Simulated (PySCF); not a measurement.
# WH2: relaxation and vibrations of the singlet

Aim: relax WH2 as a singlet from a hand-made side-on geometry, check by its vibrations whether the end is a minimum, and collect its spectrum and constants.

Method: PBE0, basis W def2-TZVP with ECP60, H def2-TZVP, scalar-relativistic core potentials, no spin–orbit coupling, density fitting; program: PySCF 2.14.0.

**1. Starting geometry**

3 atoms, charge 0, spin multiplicity 1.

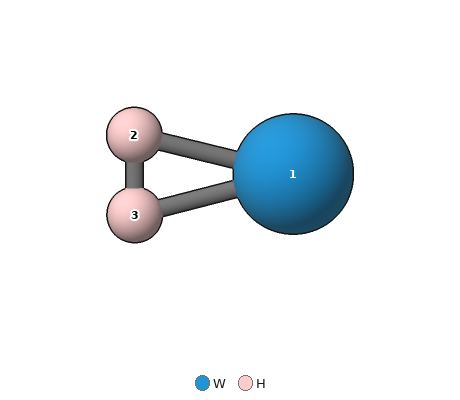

As it starts; tungsten blue, hydrogen pink; atoms are numbered from 1 in the order of the file.

Z-matrix (Å, degrees; charge 0 multiplicity 1):
```
W
H  1 1.7238
H  1 1.7238 2 28.20
```

**2. Relaxation: side-on start, singlet**

The steps below are one call of a driver around PySCF. For each, scf.py gives the equivalent set-up of the SCF; relaxations use the driver's own optimiser. Before each start the driver seeks the lowest SCF state from one or more starting densities and follows internal instabilities, so scf.py alone need not reach the same state.

The program finds C2v symmetry in the start, which this walk keeps.

Input file scf.py:

```python
from pyscf import gto, scf, dft
mol = gto.M(atom='''
W      0.000000     0.000000    -0.018121
H      0.420000    -0.000000     1.653730
H     -0.420000     0.000000     1.653730''',
    basis={'W': 'def2-TZVP', 'H': 'def2-TZVP'},
    ecp={'W': 'def2-TZVP'},
    charge=0, spin=0)
mf = dft.RKS(mol, xc='PBE0')
mf.grids.atom_grid = (50, 194)
aux = {'W': 'def2-universal-JKFIT', 'H': 'def2-universal-JKFIT'}
mf = mf.density_fit(auxbasis=aux)
mf.kernel()
```

The optimiser's trace:

```
step  energy (Eh)  change (kJ/mol)  largest symmetric gradient (Eh/bohr)
   0   -68.014750             0.00                               0.03030
   1   -68.018041            -8.64                               0.01502
   2   -68.020946           -16.27                               0.01181
   3   -68.023070           -21.85                               0.00578
   4   -68.023731           -23.58                               0.00993
   5   -68.024009           -24.31                               0.00871
   6   -68.024256           -24.96                               0.00145
   7   -68.024260           -24.97                               0.00009
   8   -68.024260           -24.97                               0.00000
```

The walk ran for 7.3 s (4 threads, shared host).

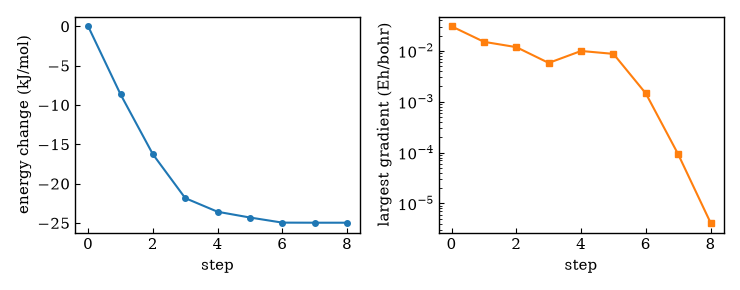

Energy and largest gradient along the walk.

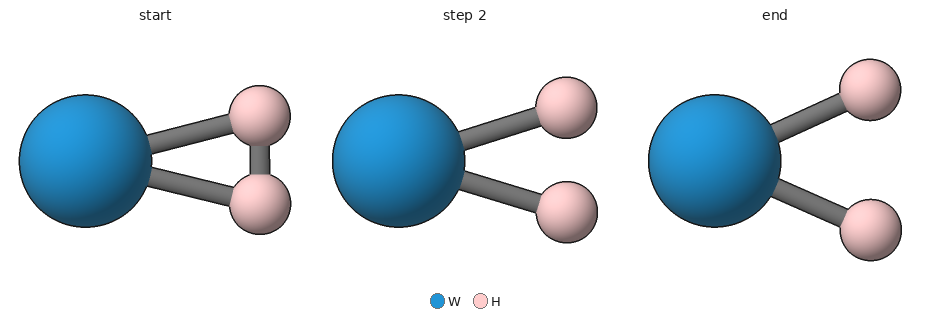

The geometry along the walk, at one scale.

End point (C2v, 8 steps, 25.0 kJ/mol gained): W–H 1.638 Å (×2); H–W–H 48.5°.

**3. Frequencies**

On the finer grid the gradient is checked again; gradients at displacements of ±0.01 bohr then give force constants and infrared intensities.

Changes to scf.py since step 2:

```diff
@@ -3,3 +3,3 @@
-W      0.000000     0.000000    -0.018121
-H      0.420000    -0.000000     1.653730
-H     -0.420000     0.000000     1.653730''',
+W      0.000000     0.000000    -0.016190
+H      0.672313    -0.000000     1.477507
+H     -0.672313     0.000000     1.477507''',
@@ -10 +10 @@
-mf.grids.atom_grid = (50, 194)
+mf.grids.atom_grid = (75, 302)
```

The driver hands on the density of the step before, so the log starts near convergence.

Log of the central SCF (cycles and frontier levels):

```text
init E= -68.0242605447745
  HOMO = -0.19774783991762  LUMO = -0.12475468521437  gap/eV = 1.98624
cycle= 1 E= -68.024260544168  delta_E= 6.07e-10  |g|= 5.58e-05  |ddm|= 0.000106
  HOMO = -0.197727178134826  LUMO = -0.12473379939146  gap/eV = 1.98625
cycle= 2 E= -68.0242605422451  delta_E= 1.92e-09  |g|= 9.89e-05  |ddm|= 0.000185
  HOMO = -0.197739994294031  LUMO = -0.124746770934137  gap/eV = 1.98625
cycle= 3 E= -68.0242605450632  delta_E= -2.82e-09  |g|= 2.03e-06  |ddm|= 0.000117
  HOMO = -0.197740204089914  LUMO = -0.124746963949842  gap/eV = 1.98625
cycle= 4 E= -68.0242605450639  delta_E= -7.67e-13  |g|= 5.96e-08  |ddm|= 2.21e-06
  HOMO = -0.19774019481068  LUMO = -0.1247469498818  gap/eV = 1.98625
Extra cycle  E= -68.0242605450642  delta_E= -2.56e-13  |g|= 4.78e-08  |ddm|= 2.46e-07
converged SCF energy = -68.0242605450642
```

The whole step took 8.9 s.

Geometry: C2v; W–H 1.638 Å (×2); H–W–H 48.5°.

Modes, for the most abundant isotopes:

```json
{"symmetry": "a1", "ω (cm⁻¹)": "779", "IR (km/mol)": "247", "μ (u)": "1.01", "type": "bend"}
{"symmetry": "a1", "ω (cm⁻¹)": "2138", "IR (km/mol)": "16.7", "μ (u)": "1.02", "type": "stretch"}
{"symmetry": "b2", "ω (cm⁻¹)": "2145", "IR (km/mol)": "4.9", "μ (u)": "1.01", "type": "stretch"}
```

All wavenumbers are real: a minimum.

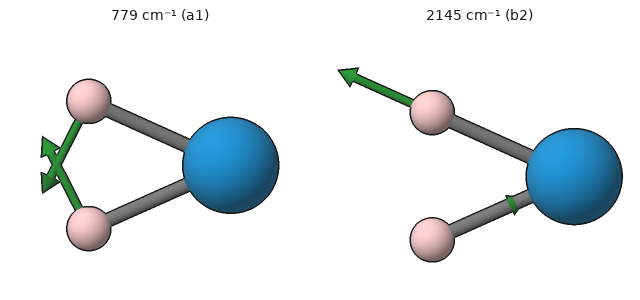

How the atoms move in 2 of the modes.

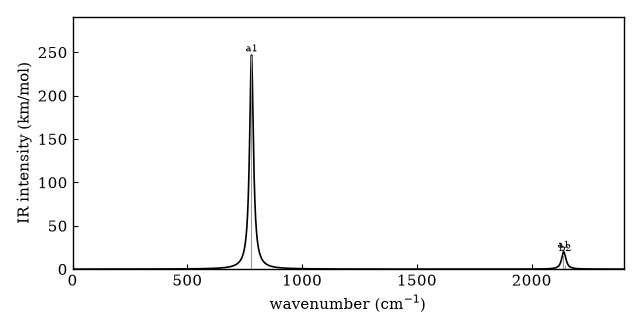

The harmonic infrared spectrum (widths in cm⁻¹). Lines are broadened to a width of 20 cm⁻¹ (Lorentzian).

Constants and moments:

| Item | Value |
| --- | --- |
| Dipole moment | 1.68 D |
| Highest occupied level | -5.38 eV |
| Lowest empty level | -3.39 eV |
| Rotational constants | 18.5, 3.79, 3.145 cm⁻¹ |
| Zero-point energy | 30.3 kJ/mol |
| Principal polarisabilities | 61.9, 66.7, 67.3 bohr³ |
| Atomisation energy without zero-point energy | 294 kJ/mol |
| Principal traceless quadrupole moments about the centre of mass | -0.81, 0.25, 0.56 D Å |
| Entropy at 298.15 K and 1 bar | 230.5 J/(mol K) |
| Heat capacity Cp at 298.15 K | 36.2 J/(mol K) |
| Enthalpy at 298.15 K above 0 K | 10.14 kJ/mol |
| Rotational symmetry number | 2 |

Charges (e) and bond orders:

```tsv
atom	Mulliken	Löwdin	polar tensor	Mayer order to W1
W1	-0.07	0.02	0.09	–
H2,3	0.03	-0.01	-0.05	0.92
```

Mulliken populations on W1 (outside its core potential): s 3.48, p 6.15, d 4.42, f 0.01.

**4. Stability of the closed shell**

At the lowest minimum the closed shell is tested against spin polarisation, on the (50, 194) grid. It is unstable: an open-shell solution lies lower. That solution was not followed to a minimum here.

**5. What came out**

```
                            quantity                                                            value
                             minimum  singlet, C2v (closed shell, unstable towards spin polarisation)
                            geometry                                    W–H 1.638 Å (×2); H–W–H 48.5°
                  wavenumbers (cm⁻¹)                                   779 (a1), 2138 (a1), 2145 (b2)
                       dipole moment                                                           1.68 D
highest occupied, lowest empty level                                                  -5.38, -3.39 eV
           polar-tensor charge of W1                                                          +0.09 e
                   zero-point energy                                                      30.3 kJ/mol
```

What this shows: The molecule stays C2v, as typed, and the end point is a minimum. The strongest infrared band lies at 779 cm⁻¹ (a1, bend). Other starts or spin states, not run here, may lie lower. Spin polarisation would lower this closed shell, so its numbers describe a constrained state. A two-component treatment could change these values noticeably.

The search up to here took 20 s.
